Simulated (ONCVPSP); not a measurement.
# An ONCV potential for As, from input to tests

Task: generate the file, and judge it by its errors in other configurations, its logarithmic derivatives, its ghosts and its cutoff.

The numbers are computed with ONCVPSP 4.0.1.1 (patched build) (PBE, scalar-relativistic, spin-unpolarised reference atom).

## 1. Starting point

The settings as typed:

```
element                 : arsenic (As, Z = 33)
type                    : optimised norm-conserving Vanderbilt (ONCV)
frozen core             : [Ar] 3d10
valence charge          : 5
reference configuration : 4s1.75 4p3.25
partial waves           : 4s: rc 1.40 bohr, ncon 5, nbas 8, qcut 4.4 1/bohr, 2 projectors, debl 1.1 Ha; 4p: rc 1.80 bohr, ncon 4, nbas 8, qcut 4.6 1/bohr, 2 projectors, debl 2.8 Ha
local potential         : polynomial inside 0.95 bohr (lpopt 4, dvloc0 0 Ha)
core correction         : Teter function, fcfact 1.75, rcfact 1.25
```

An earlier all-electron run gives the scale for the radii.

All-electron outer shells of the reference configuration (PBE, scalar-relativistic, ld1.x):

```csv
shell,level (eV),outermost node (bohr),outermost maximum (bohr)
3p,-134.11,0.22,0.52
3d,-41.07,–,0.47
4s,-14.72,0.73,1.61
4p,-5.36,0.78,1.97
```

## 2. The generation run

File As.dat:

```
# ATOM AND REFERENCE CONFIGURATION
# atsym  z   nc   nv     iexc    psfile
  As 33.00    6    2        4      upf
#
#   n    l    f
    1    0    2.00
    2    0    2.00
    2    1    6.00
    3    0    2.00
    3    1    6.00
    3    2   10.00
    4    0    1.75
    4    1    3.25
#
# PSEUDOPOTENTIAL AND OPTIMIZATION
# lmax
    1
#
#   l,   rc,      ep,       ncon, nbas, qcut
    0    1.40    0.00    5    8    4.40
    1    1.80    0.00    4    8    4.60
#
# LOCAL POTENTIAL
# lloc, lpopt,  rc(5),   dvloc0
    4    4    0.95    0.00
#
# VANDERBILT-KLEINMAN-BYLANDER PROJECTORs
# l, nproj, debl
    0    2    1.10
    1    2    2.80
#
# MODEL CORE CHARGE
# icmod, fcfact, rcfact
    3    1.75    1.25
#
# LOG DERIVATIVE ANALYSIS
# epsh1, epsh2, depsh
   -2.00    5.00    0.02
#
# OUTPUT GRID
# rlmax, drl
    6.00    0.01
#
# TEST CONFIGURATIONS
# ncnf
    4
# nvcnf
#   n    l    f
    2
    4    0    2.00
    4    1    3.00
#
    2
    4    0    2.00
    4    1    2.00
#
    2
    4    0    2.00
    4    1    1.00
#
    2
    4    0    2.00
    4    1    0.00
#
```

Run with:

```sh
$ oncvpsp.x < As.dat > As.out
```

What the program wrote to As.out (without the consistency checks and plot data):

```text
ONCVPSP  (Optimized Norm-Conservinng Vanderbilt PSeudopotential)
scalar-relativistic version 4.0.1.1, modified

#   n    l    f        energy (Ha)
    1    0    2.00    -4.3070096E+02
    2    0    2.00    -5.4653071E+01
    2    1    6.00    -4.7923982E+01
    3    0    2.00    -7.0095849E+00
    3    1    6.00    -4.9284758E+00
    3    2   10.00    -1.5092215E+00
    4    0    1.75    -5.4098465E-01
    4    1    3.25    -1.9701056E-01

Reference configufation results
  iterations    23
  all-electron total energy (Ha)   -2.26072080D+03

Begin loop to  construct optimized pseudo wave functions
and semi-local pseudopoentials for all angular momenta

   Wellstate for l =  0  n =  5
     eigenvalue =   0.5590
     asymptotic potential =   1.0590
     half-point radius =  3.8667

Calculating optimized projector #   1

 for l=   0

    Fraction of norm inside rc  0.231216
    Optimizing pswf for qcut=   4.41 a_B^-1,  ecut=   9.73 Ha
    Residual kinetic energy error=  7.14D-03 Ha

    Energy error per electron        Cutoff
         Ha          eV             Ha
         0.01000     0.27211        7.42
         0.00100     0.02721       69.79
         0.00010     0.00272       85.36
         0.00001     0.00027       95.58

Calculating optimized projector #   2

 for l=   0

    Fraction of norm inside rc  0.105667
    Optimizing pswf for qcut=   4.41 a_B^-1,  ecut=   9.73 Ha
    Residual kinetic energy error=  2.03D-03 Ha

    Energy error per electron        Cutoff
         Ha          eV             Ha
         0.01000     0.27211        7.39
         0.00100     0.02721       11.15
         0.00010     0.00272       97.95
         0.00001     0.00027      117.67

   Wellstate for l =  1  n =  6
     eigenvalue =   2.6030
     asymptotic potential =   3.1030
     half-point radius =  3.6013

Calculating optimized projector #   1

 for l=   1

    Fraction of norm inside rc  0.260800
    Optimizing pswf for qcut=   4.59 a_B^-1,  ecut=  10.54 Ha
    Residual kinetic energy error=  2.25D-04 Ha

    Energy error per electron        Cutoff
         Ha          eV             Ha
         0.01000     0.27211        2.51
         0.00100     0.02721        8.10
         0.00010     0.00272       15.92
         0.00001     0.00027       54.71

Calculating optimized projector #   2

 for l=   1

    Fraction of norm inside rc  0.117779
    Optimizing pswf for qcut=   4.59 a_B^-1,  ecut=  10.54 Ha
    Residual kinetic energy error=  1.97D-03 Ha

    Energy error per electron        Cutoff
         Ha          eV             Ha
         0.01000     0.27211        8.26
         0.00100     0.02721       11.68
         0.00010     0.00272       33.21
         0.00001     0.00027       76.78

Construct Vanderbilt / Kleinmman-Bylander projectors

B matrix Hermiticity error, ll=   0
   1   2    6.6968E-05

  Orthonormal projector coefficients -3.6662E+01  6.4697E+00

B matrix Hermiticity error, ll=   1
   1   2   -1.4933E-04

  Orthonormal projector coefficients  6.5411E+00  6.6618E-01

Model core correction analysis
  based on d2Exc/dn_idn_j

d2excae - all-electron derivatives

   -3.148771D-02   -2.454808D-02
   -2.454778D-02   -2.496781D-02

d2excps - pseudofunction derivatives with no core correction

   -4.000679D-02   -2.805298D-02
   -2.805614D-02   -2.627221D-02

rms 2nd derivative error    4.971647E-03

rmatch, rhocmatch    1.3640    1.0713

Teter function model core charge with specified parameters

d2excps - pseudofunction derivatives with core correction

   -3.570243D-02   -2.623372D-02
   -2.623517D-02   -2.554315D-02

rms 2nd derivative error    2.438422E-03

Pseudoatom total energy   -6.097756

Diagnostic tests using Vanderbilt-Kleinman-Bylander pseudopotentials
  1 or more projectors used as specified by nproj input data

   l    rcore       rmatch      e in        delta e   norm test  slope test

   0   1.4053846   1.4480552  -0.5409847  -0.0000013   1.0000534   1.0000365
   0   1.4053846   1.4480552   0.5590153   0.0000123   1.0001595   1.0001595

   1   1.8068013   1.8616597  -0.1970106   0.0000004   1.0000238   1.0000021
   1   1.8068013   1.8616597   2.6029894   0.0000043   1.0002830   1.0002830

 Testing for bound ghosts
   n   l    E NL Schr. Eq   E Basis Diag.   E Cutoff

       0                       -7.114000    131.58  WARNING - GHOST(-)
   1   0       -0.540986       -0.523755    131.58

   2   1       -0.197010       -0.182686     92.10

 Testing for highly-localized positive-energy ghosts
       l    <radius>/rc     E Basis Diag.   E Cutoff

       0        0.800213        7.122622    131.58  WARNING - GHOST(+)

       0        0.980973       39.665193    131.58  WARNING - GHOST(+)

       1        0.905533        6.347028     92.10  WARNING - GHOST(+)

Test configuration 0

   n   l     f        eae           eps        diff
   1   0  2.0000 -430.70095601
   2   0  2.0000  -54.65307148
   2   1  6.0000  -47.92398227
   3   0  2.0000   -7.00958490
   3   1  6.0000   -4.92847583
   3   2 10.0000   -1.50922145
   4   0  1.7500   -0.54098465   -0.54098594   -1.29D-06
   4   1  3.2500   -0.19701056   -0.19701019    3.70D-07

    Total energies and differences
      AE_ref= -2.26072080D+03  AE_tst= -2.26072080D+03  dif=  0.00D+00
      PS_ref= -6.09775554D+00  PS_tst= -6.09775554D+00  dif=  1.42D-14
      PSP excitation error= -1.42D-14

Test configuration 1

   n   l     f        eae           eps        diff
   1   0  2.0000 -430.68474654
   2   0  2.0000  -54.63741766
   2   1  6.0000  -47.90834793
   3   0  2.0000   -6.99360286
   3   1  6.0000   -4.91255763
   3   2 10.0000   -1.49369658
   4   0  2.0000   -0.53265325   -0.53259247    6.08D-05
   4   1  3.0000   -0.19091332   -0.19087937    3.39D-05

    Total energies and differences
      AE_ref= -2.26072080D+03  AE_tst= -2.26080651D+03  dif= -8.57D-02
      PS_ref= -6.09775554D+00  PS_tst= -6.18346816D+00  dif= -8.57D-02
      PSP excitation error=  3.95D-06

Test configuration 2

   n   l     f        eae           eps        diff
   1   0  2.0000 -431.04793338
   2   0  2.0000  -54.99773572
   2   1  6.0000  -48.26903610
   3   0  2.0000   -7.35274464
   3   1  6.0000   -5.27167127
   3   2 10.0000   -1.85213267
   4   0  2.0000   -0.85830378   -0.85872579   -4.22D-04
   4   1  2.0000   -0.49022998   -0.49043736   -2.07D-04

    Total energies and differences
      AE_ref= -2.26072080D+03  AE_tst= -2.26047028D+03  dif=  2.51D-01
      PS_ref= -6.09775554D+00  PS_tst= -5.84714137D+00  dif=  2.51D-01
      PSP excitation error= -9.46D-05

Test configuration 3

   n   l     f        eae           eps        diff
   1   0  2.0000 -431.48242963
   2   0  2.0000  -55.42607330
   2   1  6.0000  -48.69813149
   3   0  2.0000   -7.77848885
   3   1  6.0000   -5.69728781
   3   2 10.0000   -2.27619489
   4   0  2.0000   -1.22918273   -1.23070279   -1.52D-03
   4   1  1.0000   -0.83306953   -0.83390072   -8.31D-04

    Total energies and differences
      AE_ref= -2.26072080D+03  AE_tst= -2.25981179D+03  dif=  9.09D-01
      PS_ref= -6.09775554D+00  PS_tst= -5.18805416D+00  dif=  9.10D-01
      PSP excitation error= -6.94D-04

Test configuration 4

   n   l     f        eae           eps        diff
   1   0  2.0000 -431.97662462
   2   0  2.0000  -55.91023323
   2   1  6.0000  -49.18349980
   3   0  2.0000   -8.25834629
   3   1  6.0000   -6.17686237
   3   2 10.0000   -2.75313011
   4   0  2.0000   -1.63281311   -1.63489337   -2.08D-03

    Total energies and differences
      AE_ref= -2.26072080D+03  AE_tst= -2.25879371D+03  dif=  1.93D+00
      PS_ref= -6.09775554D+00  PS_tst= -4.16890276D+00  dif=  1.93D+00
      PSP excitation error= -1.76D-03
```

Run time: 2 s. Hardware: 1 thread of AMD EPYC 9R45, shared host.

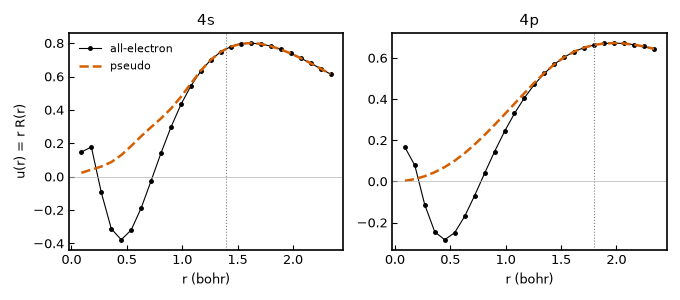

Bound waves of the atom and their pseudo partners (4s, 4p), with the matching radii dotted. The curves join 26 sampled radii, too few to resolve the innermost nodes.

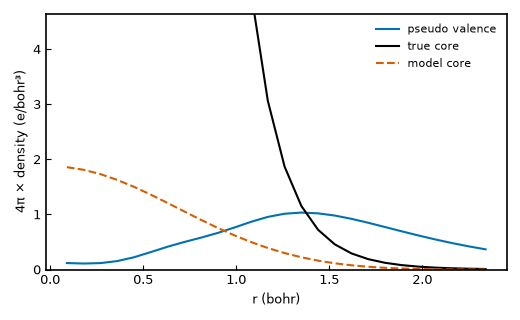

Valence density, true core and model core. The true core is left out near the nucleus, where the program caps it.

## 3. The configuration tests of the same run

Energies count from the reference configuration 4s1.75 4p3.25; the error is all-electron less pseudo.

```tsv
valence configuration	charge	ΔE all-electron (eV)	error AE − PS (meV)
4s2 4p3	0	-2.332	+0.1
4s2 4p2	+1	6.817	-2.6
4s2 4p1	+2	24.735	-19
4s2 4p0	+3	52.439	-48
```

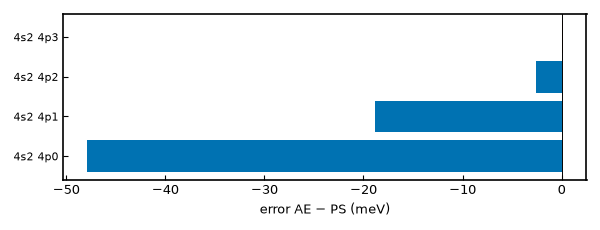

Error of the potential in each test configuration.

## 4. Logarithmic derivatives

Taken from the files of the generation run. The phase is arctan(r·R′/R) of the radial function R, unwrapped, with energies in Ha. A pole is an energy at which the radial function vanishes at the test radius. The pseudo phase is shifted by a multiple of π to meet the all-electron one at the reference energy. Levels narrower than the energy grid can be missing from the poles. The last column is the largest difference on the grid between −0.5 and +0.5 Ha.

| channel | radius (bohr) | reference (Ha) | poles AE | poles PS | window around the reference with phases within 0.05 rad (Ha) | largest difference near zero (rad) |
| --- | --- | --- | --- | --- | --- | --- |
| s | 1.42 | -0.54 | 4.45 | 4.35 | the whole range | 0.000 |
| p | 1.83 | -0.20 | 2.15 | 2.14 | below 4.4 | 0.000 |

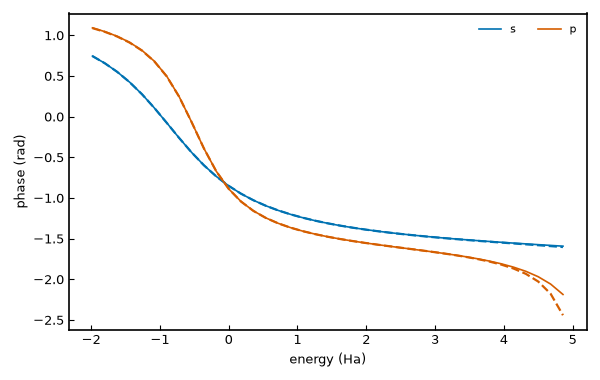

All-electron (solid) and pseudo (dashed) phases against energy.

## 5. Convergence and ghost test

Read off the output, the cutoffs (Ha) at which the residual kinetic energy of the hardest occupied pseudo-wave falls to 1 and 0.1 mHa per electron: 70 Ha and 85 Ha.

The program's own ghost test: GHOST(-) flagged for s at -193.6 eV; GHOST(+) flagged for s at 193.8 eV, s at 1079.3 eV, p at 172.7 eV.

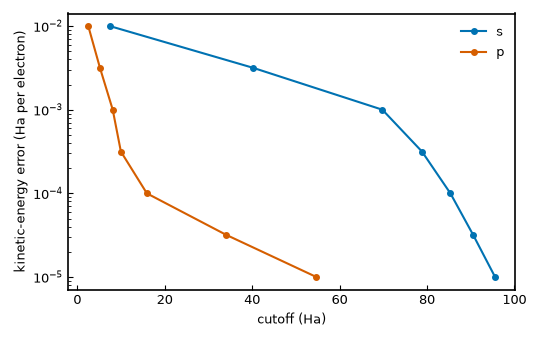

Convergence profile of the first projector's wave in each channel.

## 6. Summary of results

| quantity | value |
| --- | --- |
| cutoffs for 1 and 0.1 mHa per electron, occupied waves | 70 Ha and 85 Ha |
| bound ghosts | s at -193.58 eV |
| GHOST(+) flags | s at 194 eV, s at 1079 eV, p at 173 eV |
| largest test error (AE − PS) | -48 meV, for 4s2 4p0 |
| largest phase difference near zero energy, channels read | 0.000 rad |
| rms error of d²Exc/dn², without and with the model core | 4.97 and 2.44 mHa |

**Reading.** A bound ghost (s) makes it unfit for use: electrons can fall into a state that the atom doesn't have. Close by lies the frozen 3s level (-190.7 eV). By total energies transferability is fair: the largest error is 48 meV on 52.4 eV, for 4s2 4p0. That test lies far up in energy; among those under 40 eV, nearer to bonding, the largest error is 19 meV. It counts as very hard, with 70 Ha needed at the looser tolerance. At the looser tolerance the 4s wave is the slowest; 4p needs 8 Ha. Near zero energy the phases of the channels with partial waves agree within 0.001 rad. The program also flags highly localised states, GHOST(+) (s, p).
